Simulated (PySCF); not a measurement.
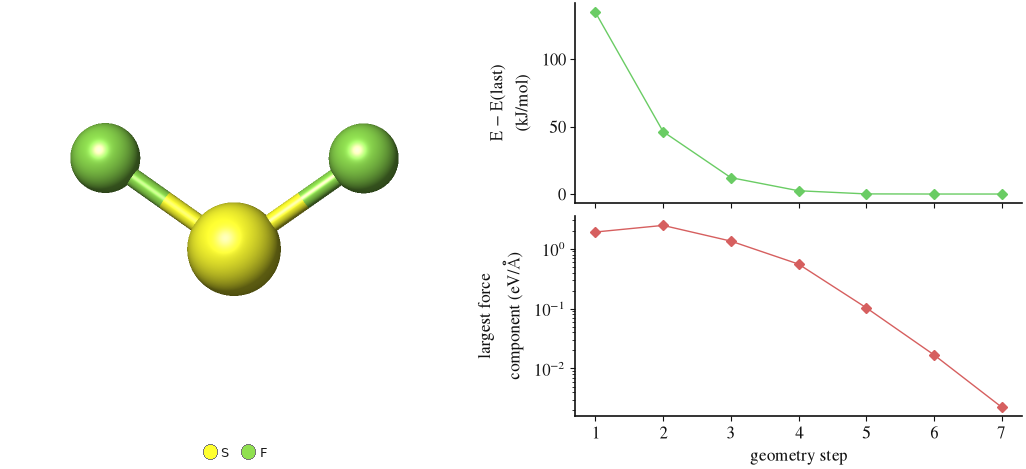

Beside the plot: the molecule at the start.

History of a geometry optimisation. The start has point group C2v, which is kept. A held symmetry can leave a saddle point.

- system: SF2 molecule, multiplicity 3
- method: UKS-based PBE0, S def2-TZVP, F def2-TZVP; non-relativistic Hamiltonian; density fitting in PySCF 2.14.0

How did it end, and what did it gain?

Answer. The optimisation met its thresholds at geometry 7, counting the start as the first. The energy fell by about 130 kJ/mol from the first step to the last. The largest force component goes from about 1.9 eV/Å at the start to 2.3 × 10⁻³ eV/Å at the end.

The PySCF run behind this (3 atoms in its input) took 5 s of wall time on 4 threads (processor not recorded).
